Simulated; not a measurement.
Si₂AsH₉: molecular dynamics (part 1 of 4)

Si₂AsH₉, computed with RKS PBE0-D4/def2-SVP.

It belongs to a series of runs on one base structure; here: dynamics from the highest image of the converged band.

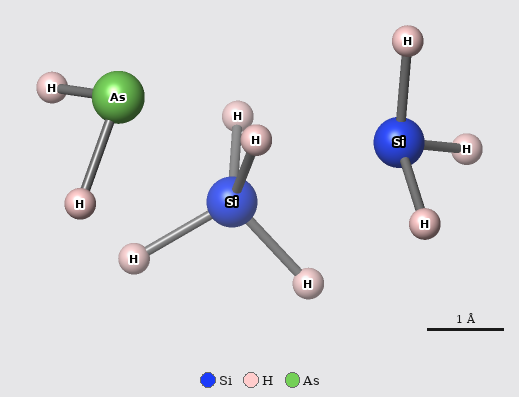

The structure as given in the input (ball-and-stick view, seen at an oblique angle).

**The input**
```yaml
crystal:
  periodic: [false, false, false]
  atoms:
    - { symbol: Si, position_ang: [-0.749084, -0.303691, -0.748931] }
    - { symbol: Si, position_ang: [0.535252, -1.100668, 1.452285] }
    - { symbol: H, position_ang: [0.141709, -1.103849, -1.633523] }
    - { symbol: H, position_ang: [-1.755447, -1.168218, -0.026076] }
    - { symbol: H, position_ang: [-1.643137, 0.609115, -1.538952] }
    - { symbol: H, position_ang: [0.384991, 0.339927, 0.235652] }
    - { symbol: As, position_ang: [0.889341, 2.091281, -0.661965] }
    - { symbol: H, position_ang: [1.99282, -0.838361, 1.67079] }
    - { symbol: H, position_ang: [-0.256247, -0.598945, 2.617162] }
    - { symbol: H, position_ang: [0.280377, -2.560516, 1.250104] }
    - { symbol: H, position_ang: [-0.464555, 2.765234, -0.466666] }
    - { symbol: H, position_ang: [0.643981, 1.868892, -2.149879] }
basis:
  gaussian: { orbitals: def2-SVP }
hamiltonian:
  xc: pbe0
  dispersion: d4
md:
  timestep: 0.5
  n_steps: 200
  ensemble: nve
  temperature: 300.0
  initial_velocities: maxwell_boltzmann
  seed: 5569
```

Hardware: 2 threads of Arm Neoverse V1, 24 GiB of memory available, shared host.

Launch command:
```bash
dft run input.yaml --threads 2 --pin off --max-ram 3072MiB --backend cpu --events-out ev --progress --plain --runs-dir out
```

**Log**
```
Engine: dft, aarch64-unknown-linux-gnu
Functional definition: PBE0
  parameter a = 0.25
  parameter kappa = 0.804
  parameter beta = 0.06672455060314922
  exchange = (1 - a)*pbe_x(kappa = kappa, mu = beta*pi^2/3) + a*exact_x
  correlation = pbe_c(beta = beta)
1185 factors; integrals over basis functions are off by at most 2.2e-4 eV
mean field evaluation 1: about -76712.4217 eV, gradient 1.1e1 eV
mean field evaluation 2: about -76712.7127 eV, gradient 4.3e0 eV
mean field evaluation 4: about -76712.7555 eV, gradient 5.6e-1 eV
mean field evaluation 8: about -76712.7610 eV, gradient 5.6e-3 eV
mean field -76712.76100490 eV, -2819.1419691531 hartree, gradient 8.8e-5 eV, S^2 0.000000; 0 other end points of the search recorded, 0 dependent functions left out
the calculation of the forces begins
reference -76712.76103386 eV, -2819.1419702175 hartree; 35, 35 occupied and 78, 78 virtual orbitals, 1185 factors
md step     0: t =     0.00 fs  T =   300.0 K  F+E_penalty+E_count = -76713.00377301 eV  E_kin = 0.387780 eV  conserved = -76712.61599301 eV  (23 SCF iters)
these checks for a lower state are left out or cut short: starts, cluster_reference, orbital_swaps, neighbouring_geometries, increment
1185 factors; integrals over basis functions are off by at most 2.2e-4 eV
mean field evaluation 16: about -76712.7518 eV, gradient 1.7e-3 eV
mean field -76712.75594465 eV, -2819.1417831922 hartree, gradient 3.0e-5 eV, S^2 0.000000; 0 other end points of the search recorded, 0 dependent functions left out
the calculation of the forces begins
reference -76712.75597359 eV, -2819.1417842559 hartree; 35, 35 occupied and 78, 78 virtual orbitals, 1185 factors
md step     1: t =     0.50 fs  T =   296.2 K  F+E_penalty+E_count = -76712.99886366 eV  E_kin = 0.382903 eV  conserved = -76712.61596100 eV  (25 SCF iters)
[... from here on the SCF iterations and repeated set-up lines of each step are left out, up to the last step ...]
md step     2: t =     1.00 fs  T =   285.4 K  F+E_penalty+E_count = -76712.98480176 eV  E_kin = 0.368964 eV  conserved = -76712.61583804 eV  (26 SCF iters)
md step     3: t =     1.50 fs  T =   269.2 K  F+E_penalty+E_count = -76712.96357979 eV  E_kin = 0.347941 eV  conserved = -76712.61563873 eV  (26 SCF iters)
md step     4: t =     2.00 fs  T =   249.9 K  F+E_penalty+E_count = -76712.93837458 eV  E_kin = 0.322979 eV  conserved = -76712.61539556 eV  (26 SCF iters)
md step     5: t =     2.50 fs  T =   230.4 K  F+E_penalty+E_count = -76712.91302800 eV  E_kin = 0.297873 eV  conserved = -76712.61515515 eV  (26 SCF iters)
md step     6: t =     3.00 fs  T =   213.8 K  F+E_penalty+E_count = -76712.89131863 eV  E_kin = 0.276351 eV  conserved = -76712.61496750 eV  (24 SCF iters)
md step     7: t =     3.50 fs  T =   202.2 K  F+E_penalty+E_count = -76712.87619469 eV  E_kin = 0.261325 eV  conserved = -76712.61486982 eV  (24 SCF iters)
md step     8: t =     4.00 fs  T =   196.8 K  F+E_penalty+E_count = -76712.86919959 eV  E_kin = 0.254324 eV  conserved = -76712.61487556 eV  (24 SCF iters)
md step     9: t =     4.50 fs  T =   197.5 K  F+E_penalty+E_count = -76712.87027170 eV  E_kin = 0.255303 eV  conserved = -76712.61496851 eV  (24 SCF iters)
md step    10: t =     5.00 fs  T =   203.4 K  F+E_penalty+E_count = -76712.87798285 eV  E_kin = 0.262872 eV  conserved = -76712.61511105 eV  (26 SCF iters)
md step    11: t =     5.50 fs  T =   212.6 K  F+E_penalty+E_count = -76712.89010971 eV  E_kin = 0.274852 eV  conserved = -76712.61525781 eV  (26 SCF iters)
md step    12: t =     6.00 fs  T =   223.6 K  F+E_penalty+E_count = -76712.90433434 eV  E_kin = 0.288964 eV  conserved = -76712.61536995 eV  (25 SCF iters)
md step    13: t =     6.50 fs  T =   234.8 K  F+E_penalty+E_count = -76712.91886155 eV  E_kin = 0.303440 eV  conserved = -76712.61542170 eV  (25 SCF iters)
md step    14: t =     7.00 fs  T =   245.6 K  F+E_penalty+E_count = -76712.93282745 eV  E_kin = 0.317422 eV  conserved = -76712.61540569 eV  (25 SCF iters)
md step    15: t =     7.50 fs  T =   256.2 K  F+E_penalty+E_count = -76712.94645112 eV  E_kin = 0.331124 eV  conserved = -76712.61532686 eV  (24 SCF iters)
md step    16: t =     8.00 fs  T =   267.5 K  F+E_penalty+E_count = -76712.96097500 eV  E_kin = 0.345776 eV  conserved = -76712.61519946 eV  (24 SCF iters)
md step    17: t =     8.50 fs  T =   281.1 K  F+E_penalty+E_count = -76712.97844886 eV  E_kin = 0.363402 eV  conserved = -76712.61504684 eV  (24 SCF iters)
md step    18: t =     9.00 fs  T =   299.0 K  F+E_penalty+E_count = -76713.00139355 eV  E_kin = 0.386496 eV  conserved = -76712.61489788 eV  (25 SCF iters)
md step    19: t =     9.50 fs  T =   323.1 K  F+E_penalty+E_count = -76713.03236889 eV  E_kin = 0.417582 eV  conserved = -76712.61478682 eV  (24 SCF iters)
md step    20: t =    10.00 fs  T =   354.9 K  F+E_penalty+E_count = -76713.07344222 eV  E_kin = 0.458685 eV  conserved = -76712.61475731 eV  (25 SCF iters)
md step    21: t =    10.50 fs  T =   395.1 K  F+E_penalty+E_count = -76713.12554526 eV  E_kin = 0.510689 eV  conserved = -76712.61485647 eV  (25 SCF iters, 3 dispersion substeps)
md step    22: t =    11.00 fs  T =   443.0 K  F+E_penalty+E_count = -76713.18777739 eV  E_kin = 0.572646 eV  conserved = -76712.61513091 eV  (24 SCF iters, 3 dispersion substeps)
md step    23: t =    11.50 fs  T =   496.0 K  F+E_penalty+E_count = -76713.25676860 eV  E_kin = 0.641162 eV  conserved = -76712.61560662 eV  (24 SCF iters, 3 dispersion substeps)
md step    24: t =    12.00 fs  T =   549.4 K  F+E_penalty+E_count = -76713.32637719 eV  E_kin = 0.710118 eV  conserved = -76712.61625964 eV  (24 SCF iters, 3 dispersion substeps)
md step    25: t =    12.50 fs  T =   596.6 K  F+E_penalty+E_count = -76713.38814755 eV  E_kin = 0.771164 eV  conserved = -76712.61698368 eV  (24 SCF iters, 3 dispersion substeps)
md step    26: t =    13.00 fs  T =   630.8 K  F+E_penalty+E_count = -76713.43299937 eV  E_kin = 0.815430 eV  conserved = -76712.61756985 eV  (24 SCF iters, 3 dispersion substeps)
md step    27: t =    13.50 fs  T =   647.2 K  F+E_penalty+E_count = -76713.45437016 eV  E_kin = 0.836631 eV  conserved = -76712.61773873 eV  (24 SCF iters, 3 dispersion substeps)
md step    28: t =    14.00 fs  T =   646.0 K  F+E_penalty+E_count = -76713.45224616 eV  E_kin = 0.834985 eV  conserved = -76712.61726129 eV  (24 SCF iters, 3 dispersion substeps)
md step    29: t =    14.50 fs  T =   634.4 K  F+E_penalty+E_count = -76713.43619602 eV  E_kin = 0.820032 eV  conserved = -76712.61616450 eV  (24 SCF iters, 3 dispersion substeps)
md step    30: t =    15.00 fs  T =   626.4 K  F+E_penalty+E_count = -76713.42449568 eV  E_kin = 0.809627 eV  conserved = -76712.61486888 eV  (24 SCF iters, 3 dispersion substeps)
md step    31: t =    15.50 fs  T =   637.1 K  F+E_penalty+E_count = -76713.43758387 eV  E_kin = 0.823530 eV  conserved = -76712.61405431 eV  (23 SCF iters, 3 dispersion substeps)
md step    32: t =    16.00 fs  T =   676.0 K  F+E_penalty+E_count = -76713.48804206 eV  E_kin = 0.873820 eV  conserved = -76712.61422244 eV  (23 SCF iters, 3 dispersion substeps)
md step    33: t =    16.50 fs  T =   741.2 K  F+E_penalty+E_count = -76713.57336397 eV  E_kin = 0.958061 eV  conserved = -76712.61530343 eV  (23 SCF iters, 3 dispersion substeps)
md step    34: t =    17.00 fs  T =   820.3 K  F+E_penalty+E_count = -76713.67699634 eV  E_kin = 1.060284 eV  conserved = -76712.61671281 eV  (23 SCF iters, 3 dispersion substeps)
md step    35: t =    17.50 fs  T =   896.7 K  F+E_penalty+E_count = -76713.77689082 eV  E_kin = 1.159099 eV  conserved = -76712.61779177 eV  (23 SCF iters, 3 dispersion substeps)
md step    36: t =    18.00 fs  T =   957.1 K  F+E_penalty+E_count = -76713.85538667 eV  E_kin = 1.237194 eV  conserved = -76712.61819294 eV  (24 SCF iters, 3 dispersion substeps)
md step    37: t =    18.50 fs  T =   995.6 K  F+E_penalty+E_count = -76713.90479159 eV  E_kin = 1.286849 eV  conserved = -76712.61794287 eV  (24 SCF iters, 3 dispersion substeps)
md step    38: t =    19.00 fs  T =  1013.6 K  F+E_penalty+E_count = -76713.92744430 eV  E_kin = 1.310162 eV  conserved = -76712.61728181 eV  (24 SCF iters, 3 dispersion substeps)
md step    39: t =    19.50 fs  T =  1018.0 K  F+E_penalty+E_count = -76713.93238713 eV  E_kin = 1.315905 eV  conserved = -76712.61648201 eV  (24 SCF iters, 3 dispersion substeps)
md step    40: t =    20.00 fs  T =  1017.7 K  F+E_penalty+E_count = -76713.93128631 eV  E_kin = 1.315534 eV  conserved = -76712.61575202 eV  (23 SCF iters, 3 dispersion substeps)
md step    41: t =    20.50 fs  T =  1021.1 K  F+E_penalty+E_count = -76713.93511989 eV  E_kin = 1.319899 eV  conserved = -76712.61522116 eV  (24 SCF iters, 3 dispersion substeps)
md step    42: t =    21.00 fs  T =  1034.4 K  F+E_penalty+E_count = -76713.95205977 eV  E_kin = 1.337119 eV  conserved = -76712.61494076 eV  (24 SCF iters, 3 dispersion substeps)
md step    43: t =    21.50 fs  T =  1061.1 K  F+E_penalty+E_count = -76713.98653571 eV  E_kin = 1.371637 eV  conserved = -76712.61489890 eV  (24 SCF iters, 3 dispersion substeps)
md step    44: t =    22.00 fs  T =  1101.9 K  F+E_penalty+E_count = -76714.03929713 eV  E_kin = 1.424260 eV  conserved = -76712.61503739 eV  (24 SCF iters, 3 dispersion substeps)
md step    45: t =    22.50 fs  T =  1155.0 K  F+E_penalty+E_count = -76714.10820549 eV  E_kin = 1.492926 eV  conserved = -76712.61527907 eV  (24 SCF iters, 3 dispersion substeps)
md step    46: t =    23.00 fs  T =  1217.6 K  F+E_penalty+E_count = -76714.18935898 eV  E_kin = 1.573805 eV  conserved = -76712.61555349 eV  (24 SCF iters, 3 dispersion substeps)
md step    47: t =    23.50 fs  T =  1286.0 K  F+E_penalty+E_count = -76714.27813641 eV  E_kin = 1.662316 eV  conserved = -76712.61582080 eV  (24 SCF iters, 3 dispersion substeps)
md step    48: t =    24.00 fs  T =  1356.8 K  F+E_penalty+E_count = -76714.36985649 eV  E_kin = 1.753786 eV  conserved = -76712.61607032 eV  (23 SCF iters, 3 dispersion substeps)
md step    49: t =    24.50 fs  T =  1426.4 K  F+E_penalty+E_count = -76714.46002620 eV  E_kin = 1.843717 eV  conserved = -76712.61630964 eV  (22 SCF iters, 3 dispersion substeps)
md step    50: t =    25.00 fs  T =  1491.4 K  F+E_penalty+E_count = -76714.54435640 eV  E_kin = 1.927819 eV  conserved = -76712.61653742 eV  (22 SCF iters, 3 dispersion substeps)
md step    51: t =    25.50 fs  T =  1548.9 K  F+E_penalty+E_count = -76714.61886864 eV  E_kin = 2.002142 eV  conserved = -76712.61672614 eV  (23 SCF iters, 3 dispersion substeps)
md step    52: t =    26.00 fs  T =  1596.4 K  F+E_penalty+E_count = -76714.68034782 eV  E_kin = 2.063529 eV  conserved = -76712.61681890 eV  (23 SCF iters, 3 dispersion substeps)
md step    53: t =    26.50 fs  T =  1632.7 K  F+E_penalty+E_count = -76714.72720235 eV  E_kin = 2.110461 eV  conserved = -76712.61674095 eV  (23 SCF iters, 3 dispersion substeps)
md step    54: t =    27.00 fs  T =  1658.7 K  F+E_penalty+E_count = -76714.76050763 eV  E_kin = 2.144067 eV  conserved = -76712.61644108 eV  (23 SCF iters, 3 dispersion substeps)
md step    55: t =    27.50 fs  T =  1677.8 K  F+E_penalty+E_count = -76714.78467595 eV  E_kin = 2.168734 eV  conserved = -76712.61594232 eV  (23 SCF iters, 3 dispersion substeps)
md step    56: t =    28.00 fs  T =  1695.6 K  F+E_penalty+E_count = -76714.80704574 eV  E_kin = 2.191674 eV  conserved = -76712.61537128 eV  (23 SCF iters, 3 dispersion substeps)
md step    57: t =    28.50 fs  T =  1718.3 K  F+E_penalty+E_count = -76714.83596277 eV  E_kin = 2.221034 eV  conserved = -76712.61492843 eV  (22 SCF iters, 3 dispersion substeps)
md step    58: t =    29.00 fs  T =  1750.7 K  F+E_penalty+E_count = -76714.87780660 eV  E_kin = 2.263008 eV  conserved = -76712.61479812 eV  (23 SCF iters, 3 dispersion substeps)
md step    59: t =    29.50 fs  T =  1794.3 K  F+E_penalty+E_count = -76714.93431961 eV  E_kin = 2.319280 eV  conserved = -76712.61503916 eV  (23 SCF iters, 3 dispersion substeps)
md step    60: t =    30.00 fs  T =  1846.0 K  F+E_penalty+E_count = -76715.00174954 eV  E_kin = 2.386203 eV  conserved = -76712.61554694 eV  (24 SCF iters, 3 dispersion substeps)
md step    61: t =    30.50 fs  T =  1900.2 K  F+E_penalty+E_count = -76715.07234732 eV  E_kin = 2.456234 eV  conserved = -76712.61611364 eV  (23 SCF iters, 3 dispersion substeps)
md step    62: t =    31.00 fs  T =  1950.2 K  F+E_penalty+E_count = -76715.13738444 eV  E_kin = 2.520844 eV  conserved = -76712.61654077 eV  (23 SCF iters, 3 dispersion substeps)
md step    63: t =    31.50 fs  T =  1990.9 K  F+E_penalty+E_count = -76715.19010817 eV  E_kin = 2.573387 eV  conserved = -76712.61672151 eV  (23 SCF iters, 3 dispersion substeps)
md step    64: t =    32.00 fs  T =  2019.8 K  F+E_penalty+E_count = -76715.22740825 eV  E_kin = 2.610752 eV  conserved = -76712.61665613 eV  (22 SCF iters, 3 dispersion substeps)
md step    65: t =    32.50 fs  T =  2037.4 K  F+E_penalty+E_count = -76715.24990377 eV  E_kin = 2.633483 eV  conserved = -76712.61642051 eV  (22 SCF iters, 3 dispersion substeps)
md step    66: t =    33.00 fs  T =  2046.1 K  F+E_penalty+E_count = -76715.26089224 eV  E_kin = 2.644777 eV  conserved = -76712.61611568 eV  (22 SCF iters, 3 dispersion substeps)
md step    67: t =    33.50 fs  T =  2049.4 K  F+E_penalty+E_count = -76715.26486363 eV  E_kin = 2.649032 eV  conserved = -76712.61583129 eV  (22 SCF iters, 3 dispersion substeps)
md step    68: t =    34.00 fs  T =  2050.5 K  F+E_penalty+E_count = -76715.26615013 eV  E_kin = 2.650525 eV  conserved = -76712.61562483 eV  (22 SCF iters, 3 dispersion substeps)
md step    69: t =    34.50 fs  T =  2052.1 K  F+E_penalty+E_count = -76715.26803678 eV  E_kin = 2.652520 eV  conserved = -76712.61551638 eV  (22 SCF iters, 3 dispersion substeps)
md step    70: t =    35.00 fs  T =  2055.5 K  F+E_penalty+E_count = -76715.27241836 eV  E_kin = 2.656923 eV  conserved = -76712.61549517 eV  (22 SCF iters, 3 dispersion substeps)
md step    71: t =    35.50 fs  T =  2061.3 K  F+E_penalty+E_count = -76715.27991601 eV  E_kin = 2.664383 eV  conserved = -76712.61553326 eV  (22 SCF iters, 3 dispersion substeps)
md step    72: t =    36.00 fs  T =  2069.2 K  F+E_penalty+E_count = -76715.29026768 eV  E_kin = 2.674669 eV  conserved = -76712.61559827 eV  (22 SCF iters, 3 dispersion substeps)
md step    73: t =    36.50 fs  T =  2078.9 K  F+E_penalty+E_count = -76715.30279148 eV  E_kin = 2.687125 eV  conserved = -76712.61566675 eV  (22 SCF iters, 3 dispersion substeps)
md step    74: t =    37.00 fs  T =  2089.6 K  F+E_penalty+E_count = -76715.31674312 eV  E_kin = 2.701016 eV  conserved = -76712.61572720 eV  (22 SCF iters, 3 dispersion substeps)
md step    75: t =    37.50 fs  T =  2101.0 K  F+E_penalty+E_count = -76715.33148080 eV  E_kin = 2.715699 eV  conserved = -76712.61578163 eV  (22 SCF iters, 3 dispersion substeps)
md step    76: t =    38.00 fs  T =  2112.5 K  F+E_penalty+E_count = -76715.34642029 eV  E_kin = 2.730577 eV  conserved = -76712.61584365 eV  (22 SCF iters, 3 dispersion substeps)
md step    77: t =    38.50 fs  T =  2123.6 K  F+E_penalty+E_count = -76715.36083303 eV  E_kin = 2.744901 eV  conserved = -76712.61593164 eV  (22 SCF iters, 3 dispersion substeps)
md step    78: t =    39.00 fs  T =  2133.3 K  F+E_penalty+E_count = -76715.37358774 eV  E_kin = 2.757528 eV  conserved = -76712.61605927 eV  (22 SCF iters, 3 dispersion substeps)
md step    79: t =    39.50 fs  T =  2140.4 K  F+E_penalty+E_count = -76715.38295817 eV  E_kin = 2.766730 eV  conserved = -76712.61622864 eV  (22 SCF iters, 3 dispersion substeps)
md step    80: t =    40.00 fs  T =  2143.1 K  F+E_penalty+E_count = -76715.38661679 eV  E_kin = 2.770193 eV  conserved = -76712.61642417 eV  (22 SCF iters, 3 dispersion substeps)
md step    81: t =    40.50 fs  T =  2139.3 K  F+E_penalty+E_count = -76715.38192228 eV  E_kin = 2.765318 eV  conserved = -76712.61660380 eV  (22 SCF iters, 3 dispersion substeps)
md step    82: t =    41.00 fs  T =  2127.4 K  F+E_penalty+E_count = -76715.36658364 eV  E_kin = 2.749883 eV  conserved = -76712.61670060 eV  (23 SCF iters, 3 dispersion substeps)
md step    83: t =    41.50 fs  T =  2106.6 K  F+E_penalty+E_count = -76715.33967042 eV  E_kin = 2.723031 eV  conserved = -76712.61663940 eV  (22 SCF iters, 3 dispersion substeps)
md step    84: t =    42.00 fs  T =  2078.3 K  F+E_penalty+E_count = -76715.30272603 eV  E_kin = 2.686361 eV  conserved = -76712.61636499 eV  (23 SCF iters, 3 dispersion substeps)
md step    85: t =    42.50 fs  T =  2046.0 K  F+E_penalty+E_count = -76715.26049820 eV  E_kin = 2.644608 eV  conserved = -76712.61588974 eV  (23 SCF iters, 3 dispersion substeps)
md step    86: t =    43.00 fs  T =  2015.5 K  F+E_penalty+E_count = -76715.22061558 eV  E_kin = 2.605285 eV  conserved = -76712.61533049 eV  (23 SCF iters, 3 dispersion substeps)
md step    87: t =    43.50 fs  T =  1993.5 K  F+E_penalty+E_count = -76715.19174247 eV  E_kin = 2.576854 eV  conserved = -76712.61488894 eV  (22 SCF iters, 3 dispersion substeps)
md step    88: t =    44.00 fs  T =  1985.0 K  F+E_penalty+E_count = -76715.18052540 eV  E_kin = 2.565760 eV  conserved = -76712.61476553 eV  (22 SCF iters, 3 dispersion substeps)
md step    89: t =    44.50 fs  T =  1991.0 K  F+E_penalty+E_count = -76715.18862601 eV  E_kin = 2.573580 eV  conserved = -76712.61504554 eV  (22 SCF iters, 3 dispersion substeps)
md step    90: t =    45.00 fs  T =  2008.3 K  F+E_penalty+E_count = -76715.21150522 eV  E_kin = 2.595869 eV  conserved = -76712.61563589 eV  (22 SCF iters, 3 dispersion substeps)
md step    91: t =    45.50 fs  T =  2029.6 K  F+E_penalty+E_count = -76715.23982407 eV  E_kin = 2.623511 eV  conserved = -76712.61631322 eV  (22 SCF iters, 3 dispersion substeps)
md step    92: t =    46.00 fs  T =  2047.0 K  F+E_penalty+E_count = -76715.26278415 eV  E_kin = 2.645944 eV  conserved = -76712.61684005 eV  (22 SCF iters, 3 dispersion substeps)
md step    93: t =    46.50 fs  T =  2053.7 K  F+E_penalty+E_count = -76715.27171482 eV  E_kin = 2.654644 eV  conserved = -76712.61707104 eV  (22 SCF iters, 3 dispersion substeps)
md step    94: t =    47.00 fs  T =  2046.6 K  F+E_penalty+E_count = -76715.26236606 eV  E_kin = 2.645382 eV  conserved = -76712.61698441 eV  (22 SCF iters, 3 dispersion substeps)
md step    95: t =    47.50 fs  T =  2025.9 K  F+E_penalty+E_count = -76715.23535950 eV  E_kin = 2.618704 eV  conserved = -76712.61665542 eV  (22 SCF iters, 3 dispersion substeps)
md step    96: t =    48.00 fs  T =  1995.2 K  F+E_penalty+E_count = -76715.19515214 eV  E_kin = 2.578947 eV  conserved = -76712.61620474 eV  (22 SCF iters, 3 dispersion substeps)
md step    97: t =    48.50 fs  T =  1959.2 K  F+E_penalty+E_count = -76715.14825866 eV  E_kin = 2.532506 eV  conserved = -76712.61575242 eV  (22 SCF iters, 3 dispersion substeps)
md step    98: t =    49.00 fs  T =  1923.3 K  F+E_penalty+E_count = -76715.10142073 eV  E_kin = 2.486031 eV  conserved = -76712.61538971 eV  (22 SCF iters, 3 dispersion substeps)
md step    99: t =    49.50 fs  T =  1891.5 K  F+E_penalty+E_count = -76715.06017801 eV  E_kin = 2.445012 eV  conserved = -76712.61516620 eV  (22 SCF iters, 3 dispersion substeps)
md step   100: t =    50.00 fs  T =  1866.8 K  F+E_penalty+E_count = -76715.02806521 eV  E_kin = 2.412978 eV  conserved = -76712.61508770 eV  (23 SCF iters, 3 dispersion substeps)
md step   101: t =    50.50 fs  T =  1850.0 K  F+E_penalty+E_count = -76715.00646770 eV  E_kin = 2.391342 eV  conserved = -76712.61512534 eV  (23 SCF iters, 3 dispersion substeps)
```

Time and hardware: the PBE0-D4/def2-SVP dynamics run behind this (12 atoms in its input) needed 9.5 min of wall time on 2 threads of Arm Neoverse V1. The machine was shared, so the time is rough. The program was a development build.
